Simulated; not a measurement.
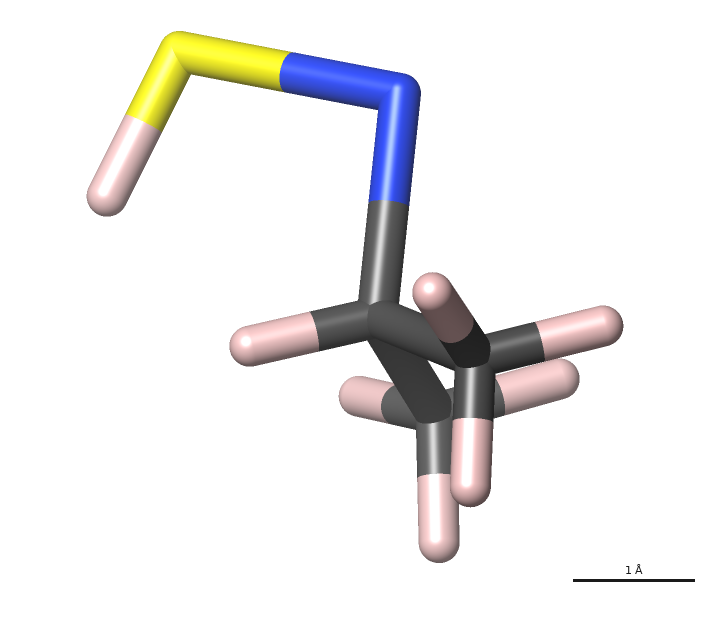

The picture shows a molecular structure as a stick model. Colours: carbon dark grey, silicon blue, sulfur yellow, hydrogen pink.

Computed geometry: PBE0-D4/def2-TZVP optimisation.

Identify the structure.

It has 13 atoms: 3 carbon, 8 hydrogen, 1 sulfur and 1 silicon (C3H8SSi). SMILES: `CC(C)[Si]S`. It has no ring. This geometry has C1 symmetry. Coordination: 3 C tetrahedral; 1 Si bent; 1 S bent.

More results for the same structure follow; atom numbers are the same in all pictures, views and colours differ.

**Geometry**

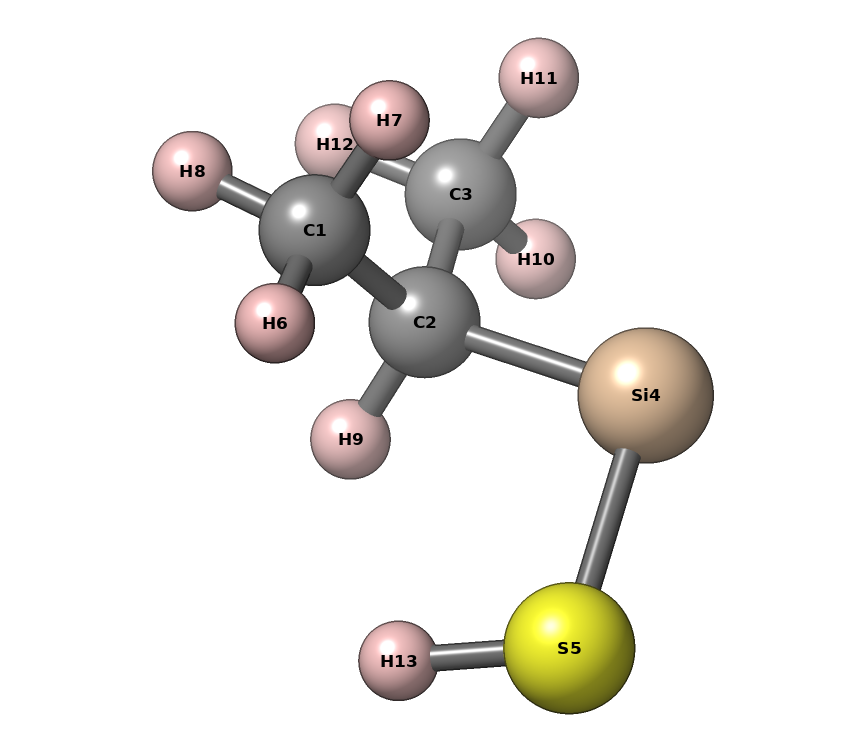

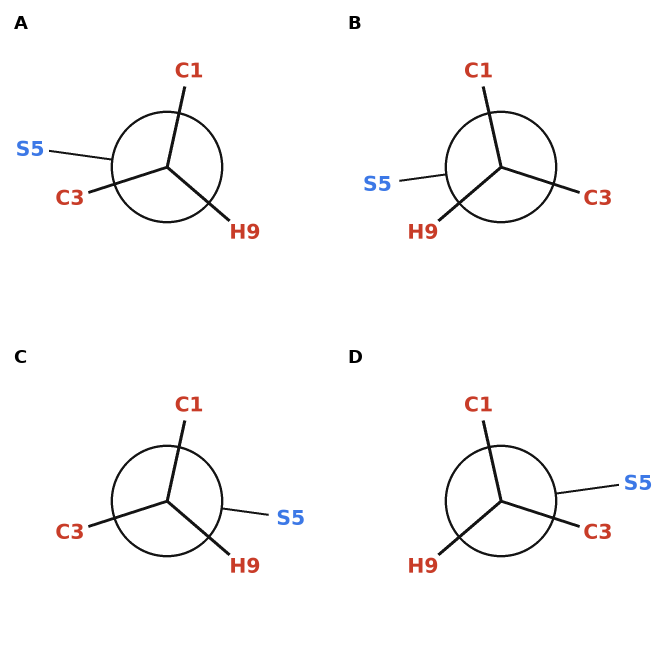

Distant atoms are faded towards the background colour. Bonds that would overlap in a projection are set slightly apart.

Which Newman projection shows the view along C2–Si4, with C2 in front?

Answer. C. The torsion angle C1–C2–Si4–S5 is 85°, about perpendicular.

**Electronic properties**

Level of theory: RKS PBE-D4/def2-TZVPP.

Estimate the HOMO energy (Kohn–Sham orbital).

Answer. −5.38 eV.

What is the dipole moment?

Answer. 2.08 D.

What is the dispersion correction?

Answer. −32.5 kJ/mol.

What is the LUMO energy (Kohn–Sham orbital)?

Answer. −2.89 eV.

**Vibrations**

Harmonic vibrations computed with RKS PBE0-D4/def2-TZVP at a stationary point of the same level.

How many vibrational modes are there, and where do they lie?

Answer. 33 modes: 53, 155, 168, 210, 243, 283, 383, 416, 506, 606, 705, 888, 919, 969, 988, 1089, 1177, 1228, 1321, 1390, 1410, 1473, 1483, 1493, 1495, 2658, 3023, 3028, 3042, 3083, 3094, 3110, 3117 cm⁻¹.

**Charges**

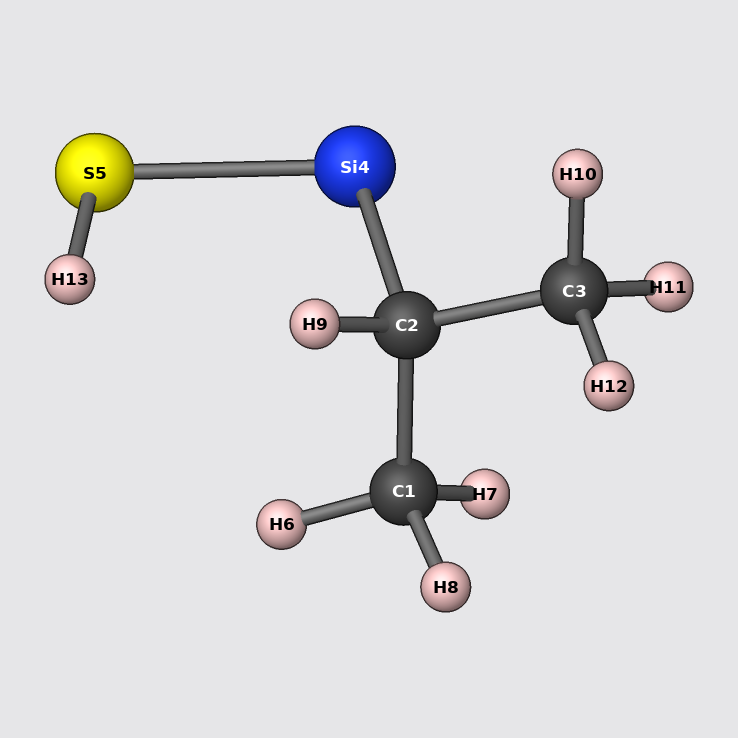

The questions are on Mulliken charges. Properties computed with RKS ωB97M-V/def2-TZVPP.

Which atom carries the highest charge (most positive or least negative)?

Answer. Si4 (0.21 e).

And the lowest?

Answer. C1, C3 (−0.32 e).

Give the Mulliken charges atom by atom.

```tsv
atom	value (e)
C1	−0.32
C2	−0.21
C3	−0.32
Si4	0.21
S5	−0.23
H6	0.11
H7	0.12
H8	0.11
H9	0.09
H10	0.11
H11	0.11
H12	0.10
H13	0.11
```

Mulliken values depend strongly on the basis set and can even reverse the polarity of a bond.

Wall-clock times with 13 atoms in the input: PBE-D4/def2-TZVPP single point, 3.5 s; wB97M-V/def2-TZVPP single point, 16 s; PBE0-D4/def2-TZVP relaxation, 44 s; PBE0-D4/def2-TZVP vibrational analysis, 3.8 min. They ran on 4 threads (processor not recorded). Each time covers all that its run computed. The program was a development build.
